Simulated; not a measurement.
**GaGeHPb (built on the sites of a database entry of CaGaGeH): phonons and vibrational spectra**

How does GaGeHPb (built on the sites of a database entry of CaGaGeH) vibrate, and is this structure a minimum?

Method: DFT PBEsol, scalar-relativistic, plane waves, PAW.

The structure was built from a prototype and need not be the compound's stable phase.

### Step 1. Set-up

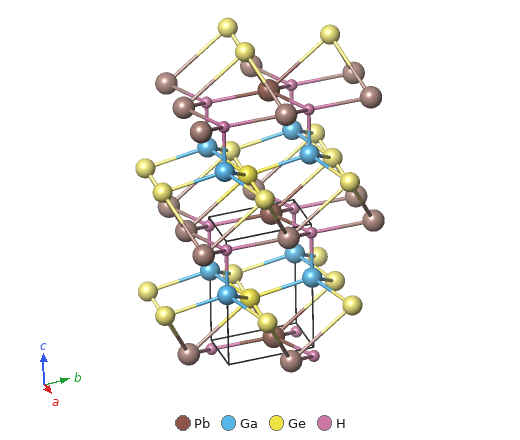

Start, viewed slightly off an axis; lead brown, gallium blue, germanium yellow, hydrogen pink. 1×1×2 cells are drawn. Some periodic images of atoms are drawn too.

Structure file:

```cif
data_structure
_symmetry_space_group_name_H-M 'P 1'
_symmetry_Int_Tables_number 1
_cell_length_a 3.8317
_cell_length_b 3.8317
_cell_length_c 4.4304
_cell_angle_alpha 90.000
_cell_angle_beta 90.000
_cell_angle_gamma 120.000
_cell_volume 56.33
loop_
_atom_site_label
_atom_site_type_symbol
_atom_site_fract_x
_atom_site_fract_y
_atom_site_fract_z
_atom_site_occupancy
Pb1 Pb 0.33333 0.66667 0.00000 1
Ga2 Ga 0.00000 0.00000 0.56520 1
Ge3 Ge 0.66667 0.33333 0.42430 1
H4 H 0.00000 0.00000 0.92930 1
```

### Step 2. Coarse relaxation

A rough relaxation comes first, because large forces or stress need no tight tolerances yet.

File input.yaml:

```yaml
crystal:
  lattice:
    - [3.8317, 0.0, 0.0]
    - [-1.91585, 3.31835, 0.0]
    - [0.0, 0.0, 4.43042]
  atoms:
    - { symbol: Pb, position: [0.3333333333, 0.6666666667, 0.0] }
    - { symbol: Ga, position: [0.0, 0.0, 0.5652] }
    - { symbol: Ge, position: [0.6666666667, 0.3333333333, 0.4243] }
    - { symbol: H, position: [0.0, 0.0, 0.9293] }
kpoints:
  mp_grid: { grid: [6, 6, 4] }
hamiltonian:
  xc: pbesol
scf:
  occupations: { method: gaussian, width: 0.1 }
output:
  forces: true
  stress: true
  eigenvalues: true
relax:
  adjacent_minimum: "off"
  f_tol: 0.05
  max_steps: 80
  cell: { stress_tol: 0.5 }
```

Run with:

```console
$ dft run input.yaml --threads 8 --pin off --max-ram 14336MiB --backend cpu --events-out ev --progress --plain --runs-dir out
```

Numbers of over 12 decimals in the logs are rounded to 6 here.

Log:

```text
The last accepted step is kept in <dir> (removed where the run ends without a failure and the disk answers)
Engine: dft, x86_64-unknown-linux-gnu
Pseudopotentials: kind: paw
Pseudopotential: Pb, paw, valence charge 14, recommended cutoff 420 eV (normal), Pb.paw
Pseudopotential: Ga, paw, valence charge 13, recommended cutoff 420 eV (normal), Ga.paw
[...]
F+E_penalty+E_count = -19766.59028123 eV   max|allowed force component| = 6.145e-3 eV/Å   (the final SCF, on the basis selected at the relaxed cell)
  cell:  # Å, volume = 72.7140 Å³
    - [4.203286, 0, 0]
    - [-2.101643, 3.640153, 0]
    - [0, 0, 4.752358]
  atoms:
    - { symbol: Pb, position: [0.333333, 0.666667, 0.010208] }
    - { symbol: Ga, position: [0, 0, 0.560173] }
    - { symbol: Ge, position: [0.666667, 0.333333, 0.422920] }
    - { symbol: H, position: [0, 0, 0.925500] }
[key lines of the parts left out:]
SCF converged after 7 iterations
Free energy (F): -19766.590281 eV
Fermi energy:    9.660374 eV
P = ⅓ Tr σ = 0.3893 GPa (3.893 kbar)
```

Wall time 4.4 s (8 threads of AMD EPYC 7R13 (Zen 3), shared host); peak memory 0.57 GiB.

The steps of the relaxation:

```
step  energy less that of the first step (eV)  largest force component (eV/Å)  pressure (GPa)  volume (Å³)
   1                                   0.0000                          0.6997           30.66        56.33
   2                                  -0.9994                          0.3336           11.27        64.33
   3                                  -1.2458                          0.1496            3.03        69.84
   4                                  -1.2711                          0.0954            0.49        72.22
   5                                  -1.2729                          0.0843           -0.01        72.75
   6                                  -1.2735                          0.0072            0.00        72.71
  7*                                  -1.2905                          0.0061            0.39        72.71
```

Relaxation steps marked * repeat the geometry before them on a plane-wave basis chosen anew for their cell, so energy and pressure can jump there.

The run keeps the 6 symmetry operations that it works with, so distortions that break them were not tested.

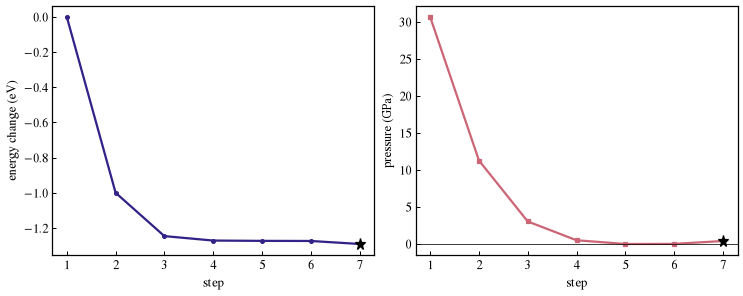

Energy and pressure along the relaxation. Stars mark steps on a basis chosen anew.

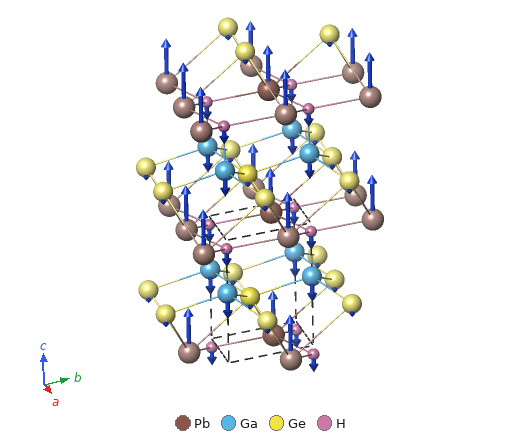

Displacements in the relaxation, exaggerated, measured against the changing cell; the longest in the cell stands for 0.05 Å. 1×1×2 cells are drawn. Some periodic images of atoms are drawn too.

```
conventional cell, symmetrised  before  after   change
                         a (Å)   3.832  4.203   +9.7 %
                         b (Å)   3.832  4.203   +9.7 %
                         c (Å)   4.430  4.752   +7.3 %
              volume (Å³/atom)   14.08  18.18  +29.1 %
```

The atoms that moved most (Å, as changes of fractional coordinates times the final cell):

```
atom     dx     dy      dz  length
 Pb1  0.000  0.000   0.049   0.049
 Ga2  0.000  0.000  -0.024   0.024
  H4  0.000  0.000  -0.018   0.018
 Ge3  0.000  0.000  -0.007   0.007
```

The relaxed structure:

```xyz
4
Lattice="4.2033 0.0000 0.0000 -2.1016 3.6402 0.0000 0.0000 0.0000 4.7524" Properties=species:S:1:pos:R:3 pbc="T T T"
Pb    0.0000    2.4268    0.0485
Ga    0.0000    0.0000    2.6621
Ge    2.1016    1.2134    2.0099
H     0.0000    0.0000    4.3983
```

Numbers from this step:

```yaml
pressure: 0.3893 GPa
volume_per_atom: 18.18 Å³
gap_on_the_k_mesh: 0 eV
```

In this step the volume went from 14.08 to 18.18 Å³/atom.

### Step 3. Relaxation

The cell and atoms are relaxed, since residual forces and stress would shift the frequencies.

File input.yaml:

```yaml
crystal:
  lattice:
    - [4.2032862888, 0.0, 0.0]
    - [-2.1016431444, 3.6401527055, 0.0]
    - [0.0, 0.0, 4.7523582382]
  atoms:
    - { symbol: Pb, position: [0.3333333333, 0.6666666667, 0.0102075642] }
    - { symbol: Ga, position: [0.0, 0.0, 0.5601732952] }
    - { symbol: Ge, position: [0.6666666667, 0.3333333333, 0.4229195822] }
    - { symbol: H, position: [0.0, 0.0, 0.9254995584] }
kpoints:
  mp_grid: { grid: [12, 12, 10] }
hamiltonian:
  xc: pbesol
scf:
  occupations: { method: gaussian, width: 0.1 }
output:
  forces: true
  stress: true
  eigenvalues: true
  write_density: true
  write_potential: true
  elf: true
  volumetric_format: npy
relax:
  adjacent_minimum: "off"
  f_tol: 0.005
  max_steps: 80
  cell: { stress_tol: 0.05 }
```

Log:

```text
[...]
Crystal: 4 atoms, lattice volume = 72.714 Å³
Basis set: ecut = 420 eV, 1413 PW (Γ), exchange–correlation on 60×60×64 points (8 copies of the dense FFT grid, shifted against one another)
Bands: 26, of which v1, the nominal top of the filled ones, is band 21 counted from 1 (20 counted from 0)
Symmetry: 6 space group operations
[...]
k-points: 162 of 1440 (time reversal used)
[...]
SCF iter   1: F=—  HF=-19766.577555 eV  |F-HF|=—  |Δ(HF+E_count)|=         —  Δρ=3.25e-3  dr2=8.57e-3  ethr=1.77e-3  ⟨swp⟩=6.1  Hψ=18525  notcnv=0
[...]
SCF iter   9: F=-19766.572463 eV  HF=-19766.572463 eV  |F-HF|=3.63e-9  |Δ(HF+E_count)|=   2.17e-8  Δρ=1.97e-6  dr2=7.77e-9  ethr=2.38e-10  ⟨swp⟩=11.0  Hψ=27180  notcnv=0
SCF 1 converged in 9 iterations: F = -19766.572463 eV  dr2 = 7.77e-9
[...]
relax step   1: F+E_penalty+E_count = -19766.57246344 eV  Δ(F+E_penalty+E_count) = +0.000e0 eV  max|allowed force component| = 9.650e-2 eV/Å  Δτ_max = 0.0000 Å  P = +0.366 GPa  Ω = 72.714 Å³  (9 SCF iters, dr2 threshold 1.00e-7 eV, accepted)
Crystal: 4 atoms, lattice volume = 73.519 Å³
Basis set: ecut = 420 eV, 1415 PW (Γ), exchange–correlation on 60×60×64 points (8 copies of the dense FFT grid, shifted against one another)
[...]
SCF iter   5: F=-19766.574040 eV  HF=-19766.574040 eV  |F-HF|=2.74e-7  |Δ(HF+E_count)|=   8.63e-7  Δρ=1.74e-5  dr2=2.48e-7  ethr=9.52e-10  ⟨swp⟩=7.7  Hψ=29057  notcnv=0
SCF 2 converged in 5 iterations: F = -19766.574040 eV  dr2 = 2.48e-7
relax step   2: F+E_penalty+E_count = -19766.57404003 eV  Δ(F+E_penalty+E_count) = -1.577e-3 eV  max|allowed force component| = 6.281e-2 eV/Å  Δτ_max = 0.0212 Å  P = -0.168 GPa  Ω = 73.519 Å³  energy of the carried Pulay correction = -2.536e-4 eV  (5 SCF iters, dr2 threshold 4.00e-7 eV, accepted)
Crystal: 4 atoms, lattice volume = 73.384 Å³
[...]
SCF iter   5: F=-19766.575067 eV  HF=-19766.575067 eV  |F-HF|=2.49e-8  |Δ(HF+E_count)|=   2.43e-7  Δρ=8.22e-6  dr2=4.17e-8  ethr=5.87e-10  ⟨swp⟩=9.5  Hψ=31569  notcnv=0
SCF 3 converged in 5 iterations: F = -19766.575067 eV  dr2 = 4.17e-8
  Residual-converged pass: ⟨swp⟩=1.0  Hψ=4863  notcnv=0  max |occ|·‖R‖ = 7.1e-9 eV (tolerance 1.0e-8 eV)  dr2=4.17e-8  dr2_onsite=2.10e-8  max |Δocc| = 4.2e-11
relax step   3: F+E_penalty+E_count = -19766.57506742 eV  Δ(F+E_penalty+E_count) = -1.027e-3 eV  max|allowed force component| = 2.396e-2 eV/Å  Δτ_max = 0.0153 Å  P = -0.066 GPa  Ω = 73.384 Å³  energy of the carried Pulay correction = -2.111e-4 eV  (5 SCF iters, dr2 threshold 2.47e-7 eV, accepted)
[...]
relax step   4: F+E_penalty+E_count = -19766.57525075 eV  Δ(F+E_penalty+E_count) = -1.833e-4 eV  max|allowed force component| = 1.980e-2 eV/Å  Δτ_max = 0.0060 Å  P = +0.004 GPa  Ω = 73.315 Å³  energy of the carried Pulay correction = -1.895e-4 eV  (5 SCF iters, dr2 threshold 3.59e-8 eV, accepted)
[...]
relax step   5: F+E_penalty+E_count = -19766.57527635 eV  Δ(F+E_penalty+E_count) = -2.561e-5 eV  max|allowed force component| = 9.352e-3 eV/Å  Δτ_max = 0.0015 Å  P = -0.004 GPa  Ω = 73.336 Å³  energy of the carried Pulay correction = -1.960e-4 eV  (4 SCF iters, dr2 threshold 2.45e-8 eV, accepted)
[...]
relax step   6: F+E_penalty+E_count = -19766.57528251 eV  Δ(F+E_penalty+E_count) = -6.163e-6 eV  max|allowed force component| = 3.934e-4 eV/Å  Δτ_max = 0.0019 Å  P = -0.000 GPa  Ω = 73.348 Å³  energy of the carried Pulay correction = -1.998e-4 eV  (5 SCF iters, dr2 threshold 5.47e-9 eV, accepted)
Basis set: ecut = 420 eV, 1415 PW (Γ), exchange–correlation on 60×60×72 points (8 copies of the dense FFT grid, shifted against one another)
[...]
SCF iter   6: F=-19766.575498 eV  HF=-19766.575498 eV  |F-HF|=0.00e0  |Δ(HF+E_count)|=  1.46e-11  Δρ=1.09e-7  dr2=1.04e-11  ethr=1.00e-12  ⟨swp⟩=5.9  Hψ=18741  notcnv=0
SCF 7 converged in 6 iterations: F = -19766.575498 eV  dr2 = 1.04e-11
relax step   7: F+E_penalty+E_count = -19766.57549770 eV  Δ(F+E_penalty+E_count) = -2.152e-4 eV  max|allowed force component| = 6.118e-4 eV/Å  Δτ_max = 0.0000 Å  P = +0.000 GPa  Ω = 73.348 Å³  stress off target by 7.53e-3 GPa  SCF on the basis re-selected at this cell (its energy is not comparable with the rows above)  (6 SCF iters)
[...]
SCF converged after 6 iterations
Free energy (F): -19766.575498 eV
[...]
Internal energy: -19766.574345 eV  (E = F + TS)
E sigma→0 (E₀):  -19766.574921 eV
Entropy (-TS):   -0.001152 eV (-0.288 meV/atom)
Fermi energy:    9.612870 eV
[...]
--- Forces (eV/Å), atoms counted from 1 ---
  atom   1  Pb    -0.00000000    -0.00000000    -0.00037532
  atom   2  Ga    -0.00000000    -0.00000000    -0.00021201
  atom   3  Ge     0.00000000     0.00000000    -0.00002382
  atom   4  H     -0.00000000    -0.00000000     0.00061207
  max |Σ_I F_I| component: 9.21e-7 eV/Å
--- Stress (GPa, compression-positive) ---
       -0.003106       0.000000      -0.000000
        0.000000      -0.003106       0.000000
        0.000000       0.000000       0.007535
  P = ⅓ Tr σ = 0.0004 GPa (0.004 kbar)
--- Band table (eV; the first three rows and the last of 162) ---
  k-point 0: bands = [... 17 lower, 4.7954, 8.9282, 9.4266, 9.4266, 10.6452, 10.6452, 10.6626, 14.9658, ... 1 higher]
  k-point 1: bands = [... 17 lower, 5.2474, 8.9980, 9.4327, 9.4327, 10.6699, 10.7226, 10.7226, 14.6881, ... 1 higher]
  k-point 2: bands = [... 17 lower, 6.0748, 9.2081, 9.4506, 9.4506, 10.6814, 10.9489, 10.9489, 14.1006, ... 1 higher]
  k-point 161: bands = [... 17 lower, 2.5707, 4.3428, 5.2300, 6.3301, 13.8041, 14.0378, 14.6666, 14.9785, ... 1 higher]
--- Relaxed structure (6 steps of the walk, 6 accepted, 1 SCFs on fresh bases) ---
[...]
cell:  # Å, volume = 73.3476 Å³
    - [4.196349, 0, 0]
    - [-2.098174, 3.634144, 1.401197328465035e-18]
    - [0, 1.8293165715910874e-18, 4.809633]
  atoms:
    - { symbol: Pb, position: [0.333333, 0.666667, 0.012136] }
    - { symbol: Ga, position: [0, 1.8329671982422034e-19, 0.563967] }
    - { symbol: Ge, position: [0.666667, 0.333333, 0.419064] }
    - { symbol: H, position: [0, 0, 0.923633] }
```

It took 22 s on 8 threads; peak memory 0.74 GiB.

Step by step:

```
step  energy less that of the first step (eV)  largest force component (eV/Å)  pressure (GPa)  volume (Å³)
   1                                   0.0000                          0.0965            0.37        72.71
   2                                  -0.0016                          0.0628           -0.17        73.52
   3                                  -0.0026                          0.0240           -0.07        73.38
   4                                  -0.0028                          0.0198            0.00        73.31
   5                                  -0.0028                          0.0094            0.00        73.34
   6                                  -0.0028                          0.0004            0.00        73.35
  7*                                  -0.0030                          0.0006            0.00        73.35
```

Relaxation steps marked * repeat the geometry before them on a plane-wave basis chosen anew for their cell, so energy and pressure can jump there.

Forces are held to the 6 operations that the run works with; a distortion that breaks them can't arise in this run.

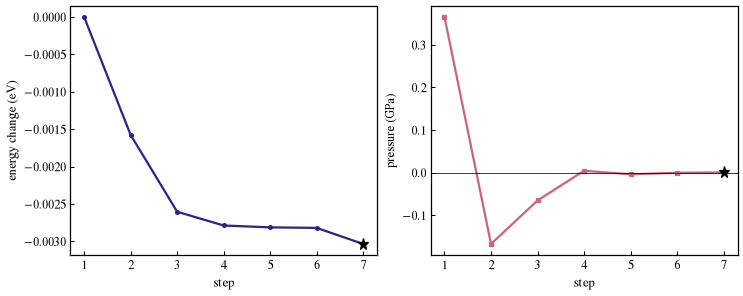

Energy and pressure along the relaxation. Stars mark steps on a basis chosen anew.

```
conventional cell, symmetrised  before  after  change
                         a (Å)   4.203  4.196  -0.2 %
                         b (Å)   4.203  4.196  -0.2 %
                         c (Å)   4.752  4.810  +1.2 %
              volume (Å³/atom)   18.18  18.34  +0.9 %
```

The atoms that moved most (Å, as changes of fractional coordinates times the final cell):

```
atom     dx     dy      dz  length
 Ge3  0.000  0.000  -0.019   0.019
 Ga2  0.000  0.000   0.018   0.018
 Pb1  0.000  0.000   0.009   0.009
  H4  0.000  0.000  -0.009   0.009
```

Numbers from this step:

```
pressure        : 4.41e-4 GPa
volume per atom : 18.34 Å³
```

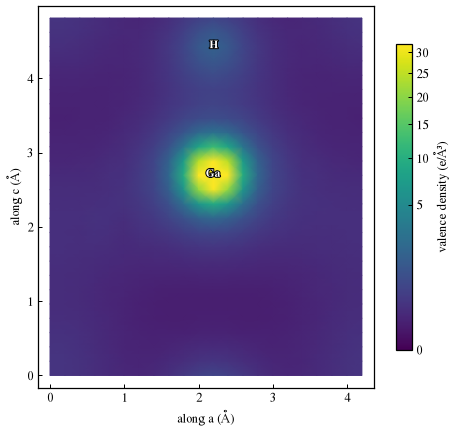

Valence density in the ac plane at fractional y = 0.000, with atoms of Ga and H within 0.2 Å of it. It is the smooth field of the valence electrons, not physical close to the nuclei. The map starts off the cell's origin, so that atoms lie inside it. The colour scale is stretched toward low values.

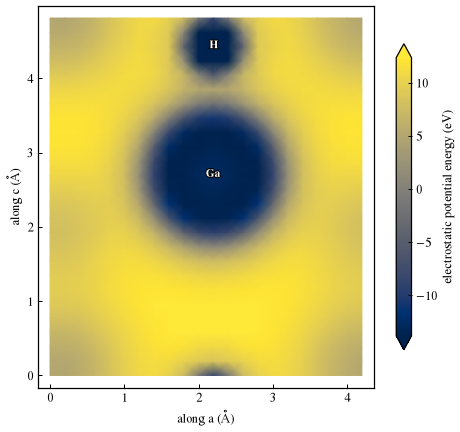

Electrostatic potential energy in the ac plane at fractional y = 0.000, with atoms of Ga and H within 0.2 Å of it. With pseudopotentials it is smooth inside the atoms' cores, unlike the true potential. The map starts off the cell's origin, so that atoms lie inside it.

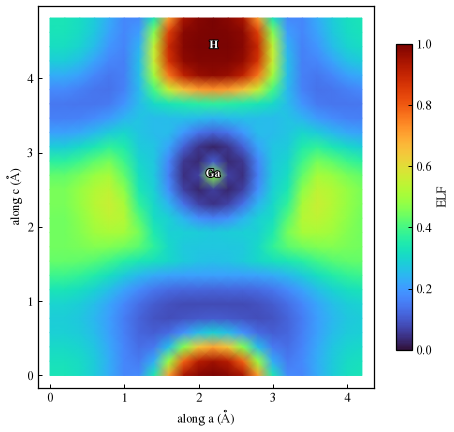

ELF in the ac plane at fractional y = 0.000, with atoms of Ga and H within 0.2 Å of it. It is the smooth field of the valence electrons, not physical close to the nuclei. The map starts off the cell's origin, so that atoms lie inside it.

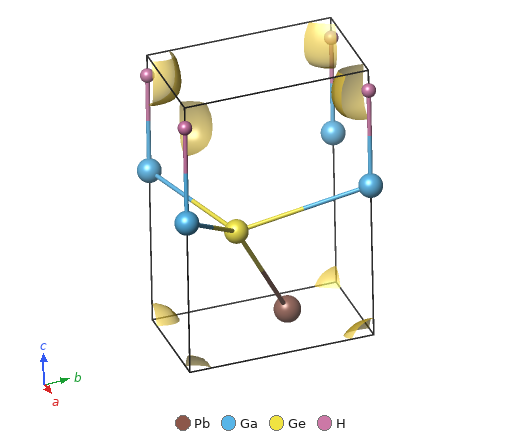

Surface of ELF = 0.85.

In this step the volume went from 18.18 to 18.34 Å³/atom.

### Step 4. Relaxing to small forces for the phonons

Phonons need a cell at rest on their own settings, so the relaxation is repeated with tight tolerances on forces and stress on the k mesh and occupations of the first response run.

File input.yaml:

```yaml
crystal:
  lattice:
    - [4.1963485751, 0.0, 0.0]
    - [-2.0981742876, 3.6341444692, 0.0]
    - [0.0, 0.0, 4.8096332765]
  atoms:
    - { symbol: Pb, position: [0.3333333333, 0.6666666667, 0.0121363888] }
    - { symbol: Ga, position: [0.0, 0.0, 0.5639671102] }
    - { symbol: Ge, position: [0.6666666667, 0.3333333333, 0.4190639603] }
    - { symbol: H, position: [0.0, 0.0, 0.9236325406] }
kpoints:
  mp_grid: { grid: [12, 12, 10] }
hamiltonian:
  xc: pbesol
scf:
  occupations: { method: methfessel_paxton, width: 0.2 }
output:
  forces: true
  stress: true
  eigenvalues: true
relax:
  adjacent_minimum: "off"
  f_tol: 0.001
  max_steps: 60
  cell: { stress_tol: 0.01 }
```

Log:

```text
[...]
Crystal: 4 atoms, lattice volume = 73.348 Å³
Basis set: ecut = 420 eV, 1415 PW (Γ), exchange–correlation on 60×60×72 points (8 copies of the dense FFT grid, shifted against one another)
Bands: 26, of which v1, the nominal top of the filled ones, is band 21 counted from 1 (20 counted from 0)
Symmetry: 6 space group operations
[...]
k-points: 162 of 1440 (time reversal used)
[...]
--- Relaxed structure (2 steps of the walk, 2 accepted, 1 SCFs on fresh bases) ---
[...]
cell:  # Å, volume = 73.3193 Å³
    - [4.196904, 2.8871157726965438e-11, 0]
    - [-2.098452, 3.634625, 0]
    - [0, 0, 4.806509]
  atoms:
    - { symbol: Pb, position: [0.333333, 0.666667, 0.011971] }
    - { symbol: Ga, position: [0, 0, 0.563887] }
    - { symbol: Ge, position: [0.666667, 0.333333, 0.419166] }
    - { symbol: H, position: [0, 0, 0.923776] }
[key lines of the parts left out:]
SCF converged after 7 iterations
Free energy (F): -19766.573225 eV
Fermi energy:    9.614955 eV
P = ⅓ Tr σ = 0.0052 GPa (0.052 kbar)
```

The job ended after 9.8 s (8 threads; peak memory 0.72 GiB; 71 s of CPU time).

Little changed from the start: no atom moved by 0.005 Å and no cell edge by 0.1 %.

Numbers from this step:

```
pressure        : 0.005218 GPa
volume per atom : 18.33 Å³
```

The largest force component left is 1.00 meV/Å and the pressure is 0.005 GPa, within the tolerances set. The cell now holds 18.33 Å³/atom.

(Continued in part 2 of 3.)

[Logs are printed without paths, hosts, clocks, repeated set-up lines and the standing remarks that a program may print on its own settings, such as how far it seeks lower states.]

[Hosts, paths, dates, database ids (printed as entryN), source tags and the programs' standing remarks are cut or masked in the printed files.]
